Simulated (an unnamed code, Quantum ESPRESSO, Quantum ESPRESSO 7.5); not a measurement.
# 1T-NiS2, 1 layer: biaxial strain by an ASE script

How do the band edges of 1T-NiS2, 1 layer move against the vacuum when the sheet is stretched?

Calculated with Quantum ESPRESSO 7.5; plane-wave DFT, PBE, GBRV ultrasoft pseudopotentials (geometry by the unnamed code with PAW datasets; geometry under PBE).

## (1) Set-up

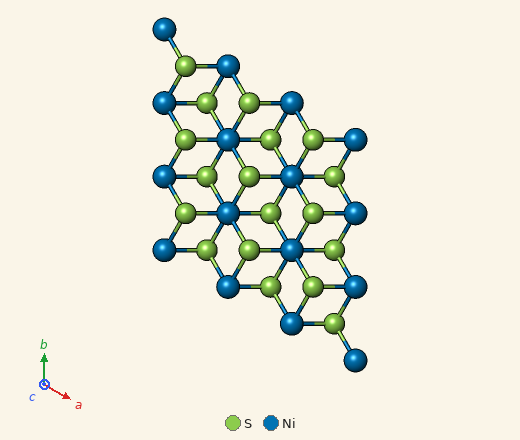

Start, viewed from above; sulfur green, nickel blue. 3×3×1 cells are drawn. Some periodic images of atoms are drawn too.

The cell holds 3 atoms: 2 S and 1 Ni. Its edges and angles: a = 3.350 Å, b = 3.350 Å, c = 17.037 Å, α = 90.0°, β = 90.0°, γ = 120.0°. It derives from NiS2. Vacuum lies along c.

## (2) Geometry from the unnamed code

The geometry comes first, from a plane-wave PAW code, so that the later runs on this slab share one structure.

Input file input.yaml:

```yaml
crystal:
  lattice:
    - [3.35, 0.0, 0.0]
    - [-1.675, 2.9011851027, 0.0]
    - [0.0, 0.0, 17.0374127384]
  atoms:
    - { symbol: S, position: [0.6666666667, 0.3333333333, 0.4402076838] }
    - { symbol: Ni, position: [0.0, 0.0, 0.5] }
    - { symbol: S, position: [0.3333333333, 0.6666666667, 0.5597923162] }
kpoints:
  mp_grid: { grid: [12, 12, 1] }
hamiltonian:
  xc: pbe
scf:
  occupations: { method: fermi_dirac, width: 0.05 }
  convergence: { dr2_threshold: 1.0e-08 }
efield:
  axis: 3
  dipole_correction: true
  ramp_position: 0.97
  ramp_width: 0.04
relax:
  f_tol: 0.01
  cell: { fix: [c, alpha, beta] }
output:
  write_potential: true
  write_density: true
  volumetric_format: npy
```

Command:

```sh
$ dft run input.yaml --threads 4 --pin off --max-ram 8192MiB --backend cpu --events-out ev --progress --plain --runs-dir out
```

Numbers of over 12 decimals in the logs are rounded to 6 here.

What it wrote:

```text
Warning: relax.cell: scf.convergence.dr2_threshold = 1e-8 eV is looser than the 3e-10 eV advised for a relaxation that steers and ends on the stress (1e-10 eV for each atom of the cell: 3). What an SCF threshold leaves in a stress goes as its square root, and in the free energy as the threshold itself, and one threshold admits the most on a small cell: [figures from the program's tests cut] Set scf.convergence.dr2_threshold to 3e-10 eV or tighter. The threshold is an SCF's pass mark: one that does not reach it within its budget of iterations ends unconverged, or closes short of it on a stop that the run arms, and scf.convergence.dr2_threshold's page says what that costs each kind of run
Engine: dft, aarch64-unknown-linux-gnu
Pseudopotentials: kind: paw
Pseudopotential: S, paw, valence charge 6, recommended cutoff 420 eV (normal), S.paw
Pseudopotential: Ni, paw, valence charge 18, recommended cutoff 420 eV (normal), Ni.paw
Functional definition: PBE
  parameter kappa = 0.804
  parameter beta = 0.066725
  exchange = pbe_x(kappa = kappa, mu = beta*pi^2/3)
  correlation = pbe_c(beta = beta)
Crystal: 3 atoms, lattice volume = 165.586 Å³
Basis set: ecut = 420 eV, 3273 PW (Γ), exchange–correlation on 48×48×240 points (8 copies of the dense FFT grid, shifted against one another)
Bands: 19, of which v1, the nominal top of the filled ones, is band 15 counted from 1 (14 counted from 0)
Symmetry: 6 space group operations
k-points: 19 of 144 (time reversal used)
Non-local potential: S, projectors of the file, l = 0: 2, l = 1: 2, l = 2: 2
Non-local potential: Ni, projectors of the file, l = 0: 3, l = 1: 2, l = 2: 3, l = 3: 1
PAW form: soft (Blöchl's): semilocal exchange-correlation on the pseudo side does not see the compensation charge
PAW one-centre angular grid: S, 110 points (default); XC on 64 Gauss nodes
PAW one-centre angular grid: Ni, 590 points (default); XC on 64 Gauss nodes
Initial density: superposition of atomic densities (neutral atoms: chi_scale 0, normalization atom), corrected by the library's trained network
Initial wavefunctions: pseudopotential atomic-orbital guess
Functional: x = pbe(κ = 0.804, μ = 0.219515), c = pbe(β = 0.066725)
SCF iter   1: F=—  HF=-7644.261297 eV  |F-HF|=—  |Δ(HF+E_count)|=         —  Δρ=3.83e-3  dr2=1.80e-2  ethr=1.77e-3  p=0.000 e·Å  D=1.44e-4 V/Å  ΔV_dip=-0.00 eV  dr2_dipole=5.32e-8  V_vac-E_F(+/−)=5.51/5.51 eV  ⟨swp⟩=8.6  Hψ=2339  notcnv=0
efield: sawtooth ramp at fractional position 0.9700 (set: `efield.ramp_position`, or a place that a band, a saddle search or an elastic batch's reference lends), width 0.0400; the density the first Hamiltonian is built on has a dipole p = 0.000 e·Å; the dipole correction subtracts the counter field D = 1.44e-4 V/Å, which shifts the + side's vacuum level by -0.00 eV against the − side's; the planar-averaged density in the ramp window peaks in size at 1.9e-5 e/Å³
preconditioner: auto → none  [insulator: Δε(μ)=0.510 eV  Ē_g=9.021 eV  σ=0.050 eV  W_gap=0.99  n_scr=10 (ndim 8)  ℏωp=13.5 eV  f_vac=0.679  D(μ)=0.03/eV (n_scr^D=0)  ε∞_Penn≈3.3]
SCF iter   2: F=—  HF=-7644.278384 eV  |F-HF|=—  |Δ(HF+E_count)|=   1.71e-2  Δρ=1.20e-2  dr2=1.92e-1  ethr=5.99e-5  p=-0.000 e·Å  D=-2.62e-5 V/Å  ΔV_dip=0.00 eV  dr2_dipole=2.04e-7  V_vac-E_F(+/−)=5.48/5.48 eV  ⟨swp⟩=3.3  Hψ=1077  notcnv=0
SCF iter   3: F=—  HF=-7644.260775 eV  |F-HF|=—  |Δ(HF+E_count)|=   1.76e-2  Δρ=3.16e-3  dr2=1.20e-2  ethr=5.99e-5  p=0.000 e·Å  D=5.57e-5 V/Å  ΔV_dip=-0.00 eV  dr2_dipole=2.61e-8  V_vac-E_F(+/−)=5.37/5.37 eV  ⟨swp⟩=2.5  Hψ=712  notcnv=0
SCF iter   4: F=—  HF=-7644.260000 eV  |F-HF|=—  |Δ(HF+E_count)|=   7.75e-4  Δρ=3.34e-4  dr2=2.16e-4  ethr=4.01e-5  p=-0.000 e·Å  D=-3.95e-6 V/Å  ΔV_dip=0.00 eV  dr2_dipole=3.20e-9  V_vac-E_F(+/−)=5.31/5.31 eV  ⟨swp⟩=2.1  Hψ=551  notcnv=0
SCF iter   5: F=—  HF=-7644.260016 eV  |F-HF|=—  |Δ(HF+E_count)|=   1.61e-5  Δρ=8.67e-5  dr2=8.86e-6  ethr=7.21e-7  p=0.000 e·Å  D=4.51e-5 V/Å  ΔV_dip=-0.00 eV  dr2_dipole=1.28e-7  V_vac-E_F(+/−)=5.31/5.31 eV  ⟨swp⟩=2.0  Hψ=541  notcnv=0
SCF iter   6: F=—  HF=-7644.259981 eV  |F-HF|=—  |Δ(HF+E_count)|=   3.48e-5  Δρ=4.57e-5  dr2=6.86e-6  ethr=2.95e-8  p=-0.000 e·Å  D=-1.79e-4 V/Å  ΔV_dip=0.00 eV  dr2_dipole=1.36e-6  V_vac-E_F(+/−)=5.30/5.30 eV  ⟨swp⟩=2.0  Hψ=573  notcnv=0
SCF iter   7: F=—  HF=-7644.259986 eV  |F-HF|=—  |Δ(HF+E_count)|=   5.23e-6  Δρ=6.14e-5  dr2=4.05e-5  ethr=2.29e-8  p=0.000 e·Å  D=4.34e-4 V/Å  ΔV_dip=-0.01 eV  dr2_dipole=9.36e-6  V_vac-E_F(+/−)=5.29/5.30 eV  ⟨swp⟩=2.2  Hψ=540  notcnv=0  recentre
SCF iter   8: F=—  HF=-7644.259982 eV  |F-HF|=—  |Δ(HF+E_count)|=   4.13e-6  Δρ=6.94e-6  dr2=9.93e-8  ethr=2.29e-8  p=-0.000 e·Å  D=-2.17e-5 V/Å  ΔV_dip=0.00 eV  dr2_dipole=6.13e-9  V_vac-E_F(+/−)=5.30/5.30 eV  ⟨swp⟩=2.0  Hψ=492  notcnv=0
SCF iter   9: F=—  HF=-7644.259982 eV  |F-HF|=—  |Δ(HF+E_count)|=   4.62e-8  Δρ=5.85e-6  dr2=2.92e-8  ethr=3.31e-10  p=-0.000 e·Å  D=-1.47e-5 V/Å  ΔV_dip=0.00 eV  dr2_dipole=3.45e-11  V_vac-E_F(+/−)=5.30/5.30 eV  ⟨swp⟩=2.8  Hψ=754  notcnv=0
SCF iter  10: F=-7644.259982 eV  HF=-7644.259982 eV  |F-HF|=4.04e-10  |Δ(HF+E_count)|=   4.72e-9  Δρ=9.05e-7  dr2=8.67e-10  ethr=3.33e-11  p=-0.000 e·Å  D=-1.12e-5 V/Å  ΔV_dip=0.00 eV  dr2_dipole=1.55e-12  V_vac-E_F(+/−)=5.30/5.30 eV  ⟨swp⟩=9.7  Hψ=2523  notcnv=0
SCF 1 converged in 10 iterations: F = -7644.259982 eV  dr2 = 8.67e-10
  greatest PAW one-centre occupation: 1.000 electrons in one spin orbital (limit 2), on the Ni atom at site 1 (counted from 0), in its partial waves of l = 1
relax step   1: F+E_penalty+E_count = -7644.25998209 eV  Δ(F+E_penalty+E_count) = +0.000e0 eV  max|allowed force component| = 2.003e0 eV/Å  Δτ_max = 0.0000 Å  P = +3.501 GPa  Ω = 165.586 Å³  fix = [c, alpha, beta]  reactions: c +3.950 GPa  (10 SCF iters, accepted)
Crystal: 3 atoms, lattice volume = 162.743 Å³
Basis set: ecut = 420 eV, 3189 PW (Γ), exchange–correlation on 48×48×240 points (8 copies of the dense FFT grid, shifted against one another)
Initial density: handed on by an earlier stage of this run
Initial wavefunctions: those handed on with the density
iter 1 solved again at ethr=1.12e-4 eV; its pass at ethr=3.10e-3 eV (dr2=3.37e-2 eV) is discarded
SCF iter   1: F=—  HF=-7644.528587 eV  |F-HF|=—  |Δ(HF+E_count)|=         —  Δρ=7.81e-3  dr2=3.41e-2  ethr=1.12e-4  p=-0.000 e·Å  D=-1.13e-5 V/Å  ΔV_dip=0.00 eV  dr2_dipole=2.32e-13  V_vac-E_F(+/−)=5.53/5.53 eV  ⟨swp⟩=1.9  Hψ=2570  notcnv=0
[...]
SCF iter   5: F=—  HF=-7644.549182 eV  |F-HF|=—  |Δ(HF+E_count)|=   3.40e-5  Δρ=6.19e-5  dr2=5.06e-6  ethr=1.78e-7  p=-0.000 e·Å  D=-8.95e-5 V/Å  ΔV_dip=0.00 eV  dr2_dipole=5.02e-7  V_vac-E_F(+/−)=5.53/5.53 eV  ⟨swp⟩=2.4  Hψ=560  notcnv=0
SCF iter   6: F=—  HF=-7644.549162 eV  |F-HF|=—  |Δ(HF+E_count)|=   2.04e-5  Δρ=9.52e-5  dr2=1.15e-4  ethr=1.69e-8  p=0.001 e·Å  D=5.70e-4 V/Å  ΔV_dip=-0.01 eV  dr2_dipole=2.85e-5  V_vac-E_F(+/−)=5.52/5.53 eV  ⟨swp⟩=2.2  Hψ=562  notcnv=0
SCF iter   7: F=—  HF=-7644.549152 eV  |F-HF|=—  |Δ(HF+E_count)|=   1.02e-5  Δρ=8.67e-6  dr2=1.29e-7  ethr=1.69e-8  p=-0.000 e·Å  D=-2.49e-5 V/Å  ΔV_dip=0.00 eV  dr2_dipole=1.30e-8  V_vac-E_F(+/−)=5.53/5.53 eV  ⟨swp⟩=2.0  Hψ=520  notcnv=0
SCF iter   8: F=—  HF=-7644.549152 eV  |F-HF|=—  |Δ(HF+E_count)|=   1.04e-9  Δρ=5.53e-6  dr2=3.36e-8  ethr=4.30e-10  p=-0.000 e·Å  D=-1.43e-5 V/Å  ΔV_dip=0.00 eV  dr2_dipole=3.30e-13  V_vac-E_F(+/−)=5.53/5.53 eV  ⟨swp⟩=2.0  Hψ=568  notcnv=0
SCF iter   9: F=-7644.549152 eV  HF=-7644.549152 eV  |F-HF|=4.07e-10  |Δ(HF+E_count)|=  5.62e-10  Δρ=6.81e-7  dr2=5.24e-10  ethr=3.33e-11  p=-0.000 e·Å  D=-1.14e-5 V/Å  ΔV_dip=0.00 eV  dr2_dipole=2.20e-12  V_vac-E_F(+/−)=5.53/5.53 eV  ⟨swp⟩=9.0  Hψ=2421  notcnv=0
SCF 3 converged in 9 iterations: F = -7644.549152 eV  dr2 = 5.24e-10
relax step   3: F+E_penalty+E_count = -7644.54915167 eV  Δ(F+E_penalty+E_count) = -2.663e-2 eV  max|allowed force component| = 7.716e-2 eV/Å  Δτ_max = 0.0302 Å  P = +0.274 GPa  Ω = 164.292 Å³  energy of the carried Pulay correction = +5.977e-5 eV  fix = [c, alpha, beta]  reactions: c +0.178 GPa  (9 SCF iters, accepted)
[...]
relax step   4: F+E_penalty+E_count = -7644.55028397 eV  Δ(F+E_penalty+E_count) = -1.132e-3 eV  max|allowed force component| = 4.372e-3 eV/Å  Δτ_max = 0.0017 Å  P = +0.023 GPa  Ω = 165.248 Å³  energy of the carried Pulay correction = +1.558e-5 eV  fix = [c, alpha, beta]  reactions: c +0.012 GPa  (8 SCF iters, accepted)
Initial wavefunctions: pseudopotential atomic-orbital guess (no wavefunctions were taken with the density)
iter 1 solved again at ethr=2.37e-6 eV; its pass at ethr=3.10e-3 eV (dr2=7.10e-4 eV) is discarded
SCF iter   1: F=—  HF=-7644.550356 eV  |F-HF|=—  |Δ(HF+E_count)|=         —  Δρ=3.74e-6  dr2=2.71e-8  ethr=2.37e-6  p=-0.000 e·Å  D=-1.27e-5 V/Å  ΔV_dip=0.00 eV  dr2_dipole=7.34e-12  V_vac-E_F(+/−)=5.54/5.54 eV  ⟨swp⟩=3.3  Hψ=3277  notcnv=0
efield: sawtooth ramp at fractional position 0.9700 (set: `efield.ramp_position`, or a place that a band, a saddle search or an elastic batch's reference lends), width 0.0400; the density the first Hamiltonian is built on has a dipole p = -0.000 e·Å; the dipole correction subtracts the counter field D = -1.27e-5 V/Å, which shifts the + side's vacuum level by +0.00 eV against the − side's; the planar-averaged density in the ramp window peaks in size at 1.8e-5 e/Å³
eigensolver tolerance schedule: the retry pair's looser diagonalisation over-reported the residual by 26189.27 of it (diagonalisation noise at an unbounded share of the residual, at the tolerance the schedule requests for it); recorded, not acted on — ethr = c·dr2/N_el stays at c = 1.0e-1
preconditioner: auto → none  [insulator: Δε(μ)=0.620 eV  Ē_g=8.576 eV  σ=0.050 eV  W_gap=0.99  n_scr=10 (ndim 8)  ℏωp=13.5 eV  f_vac=0.663  D(μ)=0.01/eV (n_scr^D=0)  ε∞_Penn≈3.5]
SCF iter   2: F=—  HF=-7644.550273 eV  |F-HF|=—  |Δ(HF+E_count)|=   8.25e-5  Δρ=1.52e-5  dr2=3.89e-7  ethr=9.04e-11  p=-0.000 e·Å  D=-1.07e-5 V/Å  ΔV_dip=0.00 eV  dr2_dipole=2.23e-10  V_vac-E_F(+/−)=5.54/5.54 eV  ⟨swp⟩=4.5  Hψ=1179  notcnv=0
SCF iter   3: F=—  HF=-7644.550273 eV  |F-HF|=—  |Δ(HF+E_count)|=   3.58e-8  Δρ=3.78e-6  dr2=1.73e-8  ethr=9.04e-11  p=-0.000 e·Å  D=-1.30e-5 V/Å  ΔV_dip=0.00 eV  dr2_dipole=4.02e-11  V_vac-E_F(+/−)=5.54/5.54 eV  ⟨swp⟩=2.8  Hψ=716  notcnv=0
SCF iter   4: F=-7644.550273 eV  HF=-7644.550273 eV  |F-HF|=1.96e-9  |Δ(HF+E_count)|=   2.34e-9  Δρ=1.29e-6  dr2=3.14e-9  ethr=3.33e-11  p=-0.000 e·Å  D=-1.18e-5 V/Å  ΔV_dip=0.00 eV  dr2_dipole=2.77e-11  V_vac-E_F(+/−)=5.54/5.54 eV  ⟨swp⟩=9.2  Hψ=2799  notcnv=0
SCF 5 converged in 4 iterations: F = -7644.550273 eV  dr2 = 3.14e-9
relax step   5: F+E_penalty+E_count = -7644.55027302 eV  Δ(F+E_penalty+E_count) = +1.095e-5 eV  max|allowed force component| = 4.381e-3 eV/Å  Δτ_max = 0.0000 Å  P = +0.021 GPa  Ω = 165.248 Å³  fix = [c, alpha, beta]  reactions: c +0.010 GPa  stress off target by 2.67e-2 GPa on what of the cell is left free  SCF on the basis re-selected at this cell (its energy is not comparable with the rows above)  (4 SCF iters)
basis re-selected at this cell: Δ(F+E_penalty+E_count) = +1.095e-5 eV, ΔP = -0.001 GPa vs the last step (what re-selecting the basis moved, of the pressure what is left beyond the Pulay correction that the steps carried, after the strain that the cell walked since its last selection, with what the two solves' SCF thresholds leave and, on support functions, any second-order correction that the steps lacked; it is no m [...]
SCF converged after 4 iterations
Free energy (F): -7644.550273 eV
Harris-Foulkes:  -7644.550273 eV  (|F-HF|=1.96e-9)
Internal energy: -7644.550125 eV  (E = F + TS)
E sigma→0 (E₀):  -7644.550199 eV
Entropy (-TS):   -0.000148 eV (-0.049 meV/atom)
Fermi energy:    -1.197945 eV
Dipole field:    D = -0.000020 V/Å  (p = -0.000018 e·Å, saw-weighted, corrected)
Work function:   Φ+ = 5.5429 eV   Φ− = 5.5426 eV
Levels:          The Fermi level and band energies are counted from a zero that moves with the ramp; work functions are not
--- Per-component energies (eV) ---
  E_band       = -741.837240
  E_kinetic    = 493.327731
  E_local      = -20853.792155  (includes V_loc(G=0)·N_el)
  E_nonlocal   = 687.484368
  E_hartree    = 9870.614700
  E_xc         = -278.434720
  E_vxc        = -283.463186  (∫ρ·V_xc dr)
  E_paw        = -2825.628830  (= ΣΔE_a)
  E_vpaw       = -526.619129  (= ΣTr[D̂ρ^β])
  E_aug_tail   = 0.000502  (compensation charges beyond the density's cutoff)
  E_efield     = 0.000000  (sawtooth field / dipole correction)
  E_vefield    = 0.000100  (∫n·V_field dr)
  E_ewald      = 5261.878279
  E_smearing   = -0.000148  (= −TS)
  E_closure    = 0.000000  (closes the sum)
  Σ components = -7644.550273   (vs F -7644.550273, Δ=0.00e0)
--- Forces (eV/Å), atoms counted from 1 ---
  atom   1  S      0.00000000    -0.00000000    -0.00437961
  atom   2  Ni    -0.00000000    -0.00000000     0.00000457
  atom   3  S     -0.00000000     0.00000000     0.00437777
  max |Σ_I F_I| component: 2.73e-6 eV/Å
--- Stress (GPa, compression-positive) ---
        0.026665       0.000000      -0.000000
       -0.000000       0.026665       0.000000
       -0.000000       0.000000       0.010105
  P = ⅓ Tr σ = 0.0211 GPa (0.211 kbar)
--- Band table (eV; the first three rows and the last of 19) ---
  k-point 0: bands = [... 11 lower, -2.7745, -2.2006, -1.4727, -1.4727, 0.3974, 0.3974, 3.7171, 3.9677]
  k-point 1: bands = [... 11 lower, -2.8789, -2.0726, -1.7503, -1.5558, 0.0428, 0.3442, 3.8558, 4.1037]
  k-point 2: bands = [... 11 lower, -3.1815, -2.2230, -1.8190, -1.7831, -0.6537, 0.2551, 4.2221, 4.4186]
  k-point 18: bands = [... 11 lower, -4.3617, -3.6684, -2.8709, -2.8709, -0.5886, -0.5886, 5.5459, 7.2352]
--- Relaxed structure (4 steps of the walk, 4 accepted, 1 SCFs on fresh bases) ---
  F+E_penalty+E_count = -7644.55027302 eV   max|allowed force component| = 4.381e-3 eV/Å   (the final SCF, on the basis selected at the relaxed cell)
  cell:  # Å, volume = 165.2480 Å³
    - [3.346578, 0.0, 0]
    - [-1.673289, 2.898222, 0]
    - [0, 0, 17.0374127384]
  atoms:
    - { symbol: S, position: [0.666667, 0.333333, 0.431306] }
    - { symbol: Ni, position: [0, 0, 0.500000] }
    - { symbol: S, position: [0.333333, 0.666667, 0.568694] }
```

Run time: 7.8 s. Hardware: 4 threads of Arm Neoverse V1, shared host; peak memory 0.44 GiB; 28 s of CPU time.

Step by step:

```csv
step,energy less that of the first step (eV),largest force component (eV/Å),pressure (GPa),volume (Å³)
1,0.0000,2.0033,3.50,165.59
2,-0.2625,0.5467,1.32,162.74
3,-0.2892,0.0772,0.27,164.29
4,-0.2903,0.0044,0.02,165.25
5*,-0.2903,0.0044,0.02,165.25
```

Relaxation steps marked * repeat the geometry before them on a plane-wave basis chosen anew for their cell, so energy and pressure can jump there.

Forces are held to the 6 operations that the run works with; a distortion that breaks them can't arise in this run.

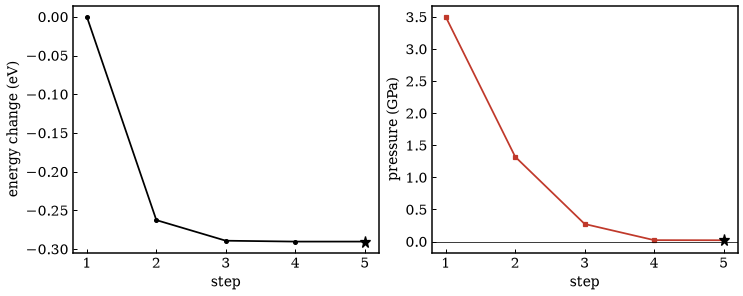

Energy and pressure along the relaxation. Stars mark steps on a basis chosen anew.

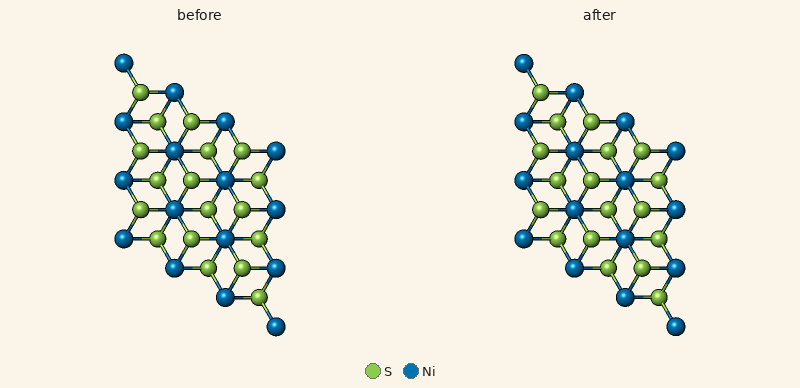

The structure before and after the relaxation, drawn at the same scale.

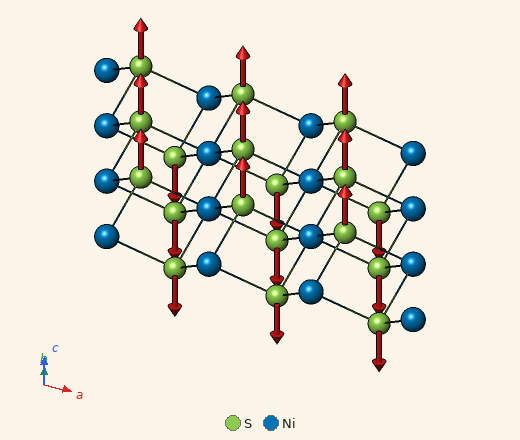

Displacements in the relaxation, exaggerated, measured against the changing cell; the longest in the cell stands for 0.15 Å. 3×3×1 cells are drawn. Some periodic images of atoms are drawn too.

```csv
cell as run,before,after,change
a (Å),3.350,3.347,-0.1 %
b (Å),3.350,3.347,-0.1 %
```

The atoms that moved most (Å, along periodic axes as changes of fractional coordinates times the final cell, across vacuum about the mean position):

```csv
atom,dx,dy,dz,length
S3,0.000,0.000,0.152,0.152
S1,0.000,0.000,-0.152,0.152
```

Final coordinates:

```xyz
3
Lattice="3.3466 0.0000 0.0000 -1.6733 2.8982 0.0000 0.0000 0.0000 17.0374" Properties=species:S:1:pos:R:3
S     1.6733    0.9661    7.3483
Ni    0.0000    0.0000    8.5187
S     0.0000    1.9321    9.6891
```

Read from the output:

* free energy: -7644.5503 eV
* energy at zero smearing: -7644.5502 eV
* Fermi energy: -1.198 eV
* gap by band count: 0.6201 eV
* symmetry operations: 6
* dipole along the normal: -1.78e-5 e·Å
* vacuum level at the upper face over a Fermi level inside the gap: 5.543 eV
* vacuum level at the lower face over a Fermi level inside the gap: 5.543 eV

[end of part 1 of 2]

[Logs are printed without paths, hosts, clocks, repeated set-up lines and the standing remarks that a program may print on its own settings, such as how far it seeks lower states.]

[Hosts, paths, dates, database ids (printed as entryN), source tags and the programs' standing remarks are cut or masked in the printed files.]

[Maps of the electrostatic potential energy from the unnamed code leave out the sawtooth potential of an applied field or a dipole correction, so their vacuum need not be flat; planar profiles and work functions include it.]
